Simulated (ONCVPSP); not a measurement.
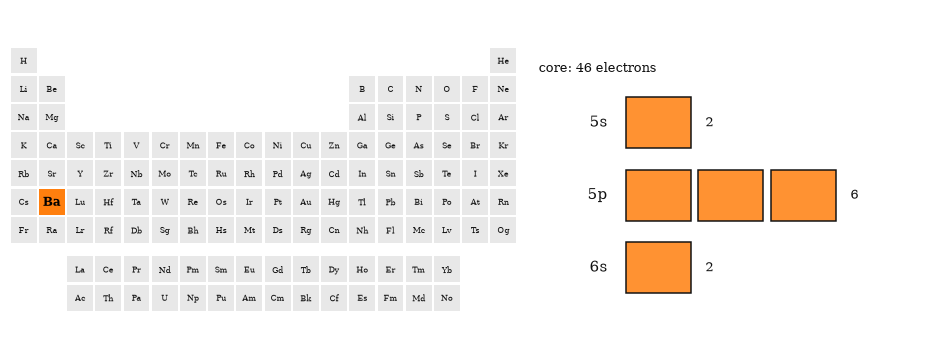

Left, the place of barium in the periodic table; right, the valence shells of the reference configuration: a box for each of the 2l + 1 orbitals, shaded by the share of the shell that is filled, with the electron count at the right.

**Run report: Ba, pseudopotential generation (part 1 of 2)**

- system: barium (Ba, Z = 56), core [Kr] 4d10, reference valence 5s2 5p6 6s2, valence charge 10.
- method: ONCV potential, PBE, fully relativistic, made with ONCVPSP 4.0.1

## Input
```
# ATOM AND REFERENCE CONFIGURATION
# atsym  z   nc   nv     iexc    psfile
  Ba 56.00    9    3        4      upf
#
#   n    l    f
    1    0    2.00
    2    0    2.00
    2    1    6.00
    3    0    2.00
    3    1    6.00
    3    2   10.00
    4    0    2.00
    4    1    6.00
    4    2   10.00
    5    0    2.00
    5    1    6.00
    6    0    2.00
#
# PSEUDOPOTENTIAL AND OPTIMIZATION
# lmax
    2
#
#   l,   rc,      ep,       ncon, nbas, qcut
    0    3.00    0.00    5    9    4.00
    1    1.80    0.00    3    6    5.10
    2    2.90    0.18    3    7    3.00
#
# LOCAL POTENTIAL
# lloc, lpopt,  rc(5),   dvloc0
    4    5    1.35    3.00
#
# VANDERBILT-KLEINMAN-BYLANDER PROJECTORs
# l, nproj, debl
    0    2    0.40
    1    1    3.50
    2    3    1.40
#
# MODEL CORE CHARGE
# icmod, fcfact, rcfact
    2    0.15    0.95
#
# LOG DERIVATIVE ANALYSIS
# epsh1, epsh2, depsh
   -3.00    5.00    0.02
#
# OUTPUT GRID
# rlmax, drl
    6.00    0.01
#
# TEST CONFIGURATIONS
# ncnf
    4
# nvcnf
#   n    l    f
    3
    5    0    2.00
    5    1    6.00
    6    0    1.00
#
    3
    5    0    2.00
    5    1    6.00
    6    0    0.00
#
    3
    5    0    2.00
    5    1    6.00
    6    0    1.50
#
    4
    5    0    2.00
    5    1    6.00
    6    0    0.00
    5    2    1.00
#
```

Launched with:
```bash
oncvpspr.x < Ba.dat > Ba.out
```

## Log (extracts)
```
ONCVPSP  (Optimized Norm-Conservinng Vanderbilt PSeudopotential)
relativistic version 4.0.1

#   n    l    f        energy (Ha)
    1    0    2.00    -1.3681719D+03
    2    0    2.00    -2.1616769D+02
    2    1    6.00    -1.8958486D+02    -2.0361364D+02
    3    0    2.00    -4.5630572D+01
    3    1    6.00    -3.7652421D+01    -4.0364114D+01
    3    2   10.00    -2.7839844D+01    -2.8417842D+01
    4    0    2.00    -8.9527413D+00
    4    1    6.00    -6.4735685D+00    -7.0386821D+00
    4    2   10.00    -3.2526915D+00    -3.3487349D+00
    5    0    2.00    -1.2359643D+00
    5    1    6.00    -6.6492749D-01    -7.4104034D-01
    6    0    2.00    -1.1867371D-01

Reference configufation results
  iterations    26
  all-electron total energy (Ha)   -8.13932670D+03

Begin loop to  construct optimized pseudo wave functions
and semi-local pseudopoentials for all angular momenta

Calculating optimized projector #   1

 for l=   0

    Fraction of norm inside rc  0.981802
    Optimizing pswf for qcut=   4.00 a_B^-1,  ecut=   8.01 Ha
    Residual kinetic energy error=  1.91D-05 Ha

    Energy error per electron        Cutoff
         Ha          eV             Ha
         0.01000     0.27211        2.36
         0.00100     0.02721        5.50
         0.00010     0.00272        7.00
         0.00001     0.00027       12.48

Calculating optimized projector #   2

 for l=   0

    Fraction of norm inside rc  0.110995
    Optimizing pswf for qcut=   4.00 a_B^-1,  ecut=   8.01 Ha
    Residual kinetic energy error=  1.82D-05 Ha

    Energy error per electron        Cutoff
         Ha          eV             Ha
         0.01000     0.27211        1.57
         0.00100     0.02721        5.03
         0.00010     0.00272        6.87
         0.00001     0.00027        9.99

Calculating optimized projector #   1

 for l=   1

    Fraction of norm inside rc  0.451614
    Optimizing pswf for qcut=   5.09 a_B^-1,  ecut=  12.95 Ha
    Residual kinetic energy error=  2.70D-04 Ha

    Energy error per electron        Cutoff
         Ha          eV             Ha
         0.01000     0.27211        7.94
         0.00100     0.02721       11.21
         0.00010     0.00272       20.19
         0.00001     0.00027       45.73

Calculating optimized projector #   1

 for l=   1

    Fraction of norm inside rc  0.504739
    Optimizing pswf for qcut=   5.09 a_B^-1,  ecut=  12.95 Ha
    Residual kinetic energy error=  3.75D-04 Ha

    Energy error per electron        Cutoff
         Ha          eV             Ha
         0.01000     0.27211        8.05
         0.00100     0.02721       11.51
         0.00010     0.00272       28.64
         0.00001     0.00027       51.44

WARNING wellstate: moderately localized bound state found for n= 5 l=  2
WARNING scattering state with energy  0.05000000
WARNING will be used for the first projector

   Wellstate for l =  2  n =  6 kap= -3
     eigenvalue =   0.0500
     asymptotic potential =   0.5500
     half-point radius = 22.6237

   Wellstate for l =  2  n =  7 kap= -3
     eigenvalue =   1.4500
     asymptotic potential =   1.9500
     half-point radius =  5.1909

   Wellstate for l =  2  n =  8 kap= -3
     eigenvalue =   2.8500
     asymptotic potential =   3.3500
     half-point radius =  4.9455

Calculating optimized projector #   1

 for l=   2

    Fraction of norm inside rc  0.088445
    Optimizing pswf for qcut=   3.00 a_B^-1,  ecut=   4.49 Ha
    Residual kinetic energy error=  2.27D-04 Ha

    Energy error per electron        Cutoff
         Ha          eV             Ha
         0.01000     0.27211        2.32
         0.00100     0.02721        3.66
         0.00010     0.00272        5.87
         0.00001     0.00027       20.86

Calculating optimized projector #   2

 for l=   2

    Fraction of norm inside rc  0.195126
    Optimizing pswf for qcut=   3.00 a_B^-1,  ecut=   4.49 Ha
    Residual kinetic energy error=  1.02D-02 Ha

    Energy error per electron        Cutoff
         Ha          eV             Ha
         0.01000     0.27211        4.51
         0.00100     0.02721        6.57
         0.00010     0.00272       16.49
         0.00001     0.00027       27.13

Calculating optimized projector #   3

 for l=   2

    Fraction of norm inside rc  0.208637
    Optimizing pswf for qcut=   3.00 a_B^-1,  ecut=   4.49 Ha
    Residual kinetic energy error=  1.95D-01 Ha

    Energy error per electron        Cutoff
         Ha          eV             Ha
         0.01000     0.27211        5.66
         0.00100     0.02721        7.83
         0.00010     0.00272       26.33
         0.00001     0.00027       40.76

   Wellstate for l =  2  n =  5 kap=  2
     eigenvalue =   0.1800

   Wellstate for l =  2  n =  7 kap=  2
     eigenvalue =   1.3238

   Wellstate for l =  2  n =  8 kap=  2
     eigenvalue =   2.8434

Calculating optimized projector #   1

 for l=   2

    Fraction of norm inside rc  0.433623
    Optimizing pswf for qcut=   3.00 a_B^-1,  ecut=   4.49 Ha
    Residual kinetic energy error=  8.80D-04 Ha

    Energy error per electron        Cutoff
         Ha          eV             Ha
         0.01000     0.27211        3.16
         0.00100     0.02721        4.41
         0.00010     0.00272       14.67
         0.00001     0.00027       28.65

Calculating optimized projector #   2

 for l=   2

    Fraction of norm inside rc  0.197614
    Optimizing pswf for qcut=   3.00 a_B^-1,  ecut=   4.49 Ha
    Residual kinetic energy error=  1.20D-02 Ha

    Energy error per electron        Cutoff
         Ha          eV             Ha
         0.01000     0.27211        4.63
         0.00100     0.02721        8.01
         0.00010     0.00272       19.15
         0.00001     0.00027       28.85

Calculating optimized projector #   3

 for l=   2

    Fraction of norm inside rc  0.210189
    Optimizing pswf for qcut=   3.00 a_B^-1,  ecut=   4.49 Ha
    Residual kinetic energy error=  2.08D-01 Ha

    Energy error per electron        Cutoff
         Ha          eV             Ha
         0.01000     0.27211        5.74
         0.00100     0.02721        8.22
         0.00010     0.00272       31.24
         0.00001     0.00027       46.25

Construct Vanderbilt / Kleinmman-Bylander projectors

B matrix Hermiticity error, ll=  0  kap= -1
   1   2    6.1763D-05

  Orthonormal projector coefficients  6.3048E+00  7.9111E-01

B matrix Hermiticity error, ll=  2  kap= -3
   1   2    3.0283D-05
   1   3   -4.2333D-05
   2   3    9.0331D-05

  Orthonormal projector coefficients  7.1150E+00  1.5611E+00 -1.3644E+00

B matrix Hermiticity error, ll=  2  kap=  2
   1   2   -6.5332D-05
   1   3    8.3894D-05
   2   3    9.1229D-05

  Orthonormal projector coefficients  9.0228E+00  1.6659E+00 -1.3678E+00

 Orthonormal scalar projector coefficients, l =  1
  3.7177E+00  2.5136E-03

 Orthonormal spin-orbit projector coefficients, l =  1
  1.4008E-01 -1.3342E-01

 Orthonormal scalar projector coefficients, l =  2
  7.8644E+00  1.6150E+00 -1.3629E+00 -2.6308E-03  1.4152E-03  3.7370E-06

 Orthonormal spin-orbit projector coefficients, l =  2
 -8.3744E-01  5.3468E-02 -4.9894E-02  2.4358E-02  6.0137E-03 -2.1807E-04

Model core correction analysis
  based on d2Exc/dn_idn_j

d2excae - all-electron derivatives

   -2.079209D-02   -1.756899D-02   -1.435024D-03
   -1.756904D-02   -1.728604D-02   -2.366347D-03
   -1.434681D-03   -2.365531D-03   -2.329575D-02

d2excps - pseudofunction derivatives with no core correction

   -3.695719D-02   -2.463107D-02   -2.851894D-03
   -2.463109D-02   -2.495598D-02   -2.965403D-03
   -2.852638D-03   -2.964352D-03   -2.480280D-02

rms 2nd derivative error    6.887111E-03

amplitude prefactor, scale prefactor
    7.3518    1.2003

d2excps - pseudofunction derivatives with core correction

   -2.293215D-02   -2.047305D-02   -1.580454D-03
   -2.047265D-02   -2.318670D-02   -2.601587D-03
   -1.579859D-03   -2.600506D-03   -2.468607D-02

rms 2nd derivative error    2.546194E-03

Pseudoatom total energy  -25.825100

Diagnostic tests using Vanderbilt-Kleinman-Bylander pseudopotentials
  relativistic with J = L +/- 1/2 projectors

   l  kap   rcore       rmatch      e in        delta e    norm test   slope test

   0  -1   3.0149836   3.1065250  -1.2359643   0.0000002   1.0000775   1.0000691
   0  -1   3.0149836   3.1065250  -0.1186737   0.0000002   1.0000198   1.0000185

   1  -2   1.8024308   1.8571565  -0.6649275   0.0000166   1.0000036   1.0001918
   1   1   1.8024308   1.8571565  -0.7410403   0.0000363   1.0000046   1.0001337

   2  -3   2.9086875   2.9970016   0.0500000  -0.0000476   1.0000251   1.0000251
   2   2   2.9086875   2.9970016  -0.0761686  -0.0000526   1.0000185   1.0000185
   2  -3   2.9086875   2.9970016   1.4500000   0.0000218   1.0001474   1.0001474
   2   2   2.9086875   2.9970016   1.4433902   0.0000033   1.0001438   1.0001438
   2  -3   2.9086875   2.9970016   2.8500000  -0.0000472   1.0002574   1.0002574
   2   2   2.9086875   2.9970016   2.8427136  -0.0000622   1.0002552   1.0002552

Diagnostic tests using Vanderbilt-Kleinman-Bylander pseudopotentials
  relativistic with scalar and spin-orbit non-local projectors

   l  kap   rcore       rmatch      e in        delta e    norm test   slope test

   0  -1   3.0149836   3.1065250  -1.2359643   0.0000002   1.0000775   1.0000691
   0  -1   3.0149836   3.1065250  -0.1186737   0.0000002   1.0000198   1.0000185

   1  -2   1.8024308   1.8571565  -0.6649275  -0.0005204   0.9998700   0.9967934
   1   1   1.8024308   1.8571565  -0.7410403  -0.0005415   0.9999095   0.9978454

   2  -3   2.9086875   2.9970016   0.0500000  -0.0006019   1.0003268   1.0003268
   2   2   2.9086875   2.9970016  -0.0761686  -0.0005497   1.0003150   1.0003150
   2  -3   2.9086875   2.9970016   1.4500000  -0.0002893   0.9998323   0.9998323
   2   2   2.9086875   2.9970016   1.4433902  -0.0002891   0.9998320   0.9998320
   2  -3   2.9086875   2.9970016   2.8500000  -0.0000365   1.0003021   1.0003021
   2   2   2.9086875   2.9970016   2.8427136  -0.0000572   1.0003112   1.0003112

Ghost test for J = L + 1/2

 Testing for bound ghosts
   n   l    E NL Schr. Eq   E Basis Diag.   E Cutoff

   1   0       -1.235964       -1.235951     38.71
   2   0       -0.118673       -0.111358     38.71

   2   1       -0.664911       -0.663604     30.20

   3   2       -0.072358       -0.068563     40.63

 Testing for highly-localized positive-energy ghosts
       l    <radius>/rc     E Basis Diag.   E Cutoff

       0        0.171927        0.089385     38.71  WARNING - GHOST(+)

       2        0.305804       10.801097     40.63  WARNING - GHOST(+)

Ghost test for J = L - 1/2

 Testing for bound ghosts
   n   l    E NL Schr. Eq   E Basis Diag.   E Cutoff

   1   0       -1.235964       -1.235951     38.71
   2   0       -0.118673       -0.111358     38.71

   2   1       -0.741004       -0.740185     30.20

   3   2       -0.076857       -0.073486     40.63

 Testing for highly-localized positive-energy ghosts
       l    <radius>/rc     E Basis Diag.   E Cutoff

       0        0.171927        0.089385     38.71  WARNING - GHOST(+)

       2        0.979340       11.980225     40.63  WARNING - GHOST(+)

Test configuration 0

   n   l kap    f        eae           eps        diff
   1   0  -1  2.0000-1368.17193607
   2   0  -1  2.0000 -216.16769187
   2   1  -2  4.0000 -189.58486023
   2   1   1  2.0000 -203.61364407
   3   0  -1  2.0000  -45.63057151
   3   1  -2  4.0000  -37.65242105
   3   1   1  2.0000  -40.36411399
   3   2  -3  6.0000  -27.83984350
   3   2   2  4.0000  -28.41784249
   4   0  -1  2.0000   -8.95274127
   4   1  -2  4.0000   -6.47356846
   4   1   1  2.0000   -7.03868211
   4   2  -3  6.0000   -3.25269149
   4   2   2  4.0000   -3.34873493
   5   0  -1  2.0000   -1.23596431   -1.23596407    2.43E-07
   5   1  -2  4.0000   -0.66492749   -0.66491089    1.66E-05
   5   1   1  2.0000   -0.74104034   -0.74100401    3.63E-05
   6   0  -1  2.0000   -0.11867371   -0.11867347    2.42E-07

    Total energies and differences
      AE_ref= -8.13932670E+03  AE_tst= -8.13932670E+03  dif=  0.00E+00
      PS_ref= -2.58251002E+01  PS_tst= -2.58251002E+01  dif=  3.55E-15
      PSP excitation error= -3.55E-15

Test configuration 1

   n   l kap    f        eae           eps        diff
   1   0  -1  2.0000-1368.38326168
   2   0  -1  2.0000 -216.37873868
   2   1  -2  4.0000 -189.79590780
   2   1   1  2.0000 -203.82470052
   3   0  -1  2.0000  -45.84147715
   3   1  -2  4.0000  -37.86332174
   3   1   1  2.0000  -40.57502773
   3   2  -3  6.0000  -28.05076260
   3   2   2  4.0000  -28.62876495
   4   0  -1  2.0000   -9.16317964
   4   1  -2  4.0000   -6.68391543
   4   1   1  2.0000   -7.24907482
   4   2  -3  6.0000   -3.46285879
   4   2   2  4.0000   -3.55892192
   5   0  -1  2.0000   -1.44411722   -1.44441809   -3.01E-04
   5   1  -2  4.0000   -0.87135049   -0.87119382    1.57E-04
   5   1   1  2.0000   -0.94801400   -0.94787275    1.41E-04
   6   0  -1  1.0000   -0.27863091   -0.27863912   -8.21E-06

    Total energies and differences
      AE_ref= -8.13932670E+03  AE_tst= -8.13912967E+03  dif=  1.97E-01
      PS_ref= -2.58251002E+01  PS_tst= -2.56280752E+01  dif=  1.97E-01
      PSP excitation error= -3.79E-07

Test configuration 2
```

(Continued in part 2.) Outcome of the run: generated, with a spurious state above the valence levels.

The ONCVPSP run behind this needed 11 s on one thread (processor not recorded).
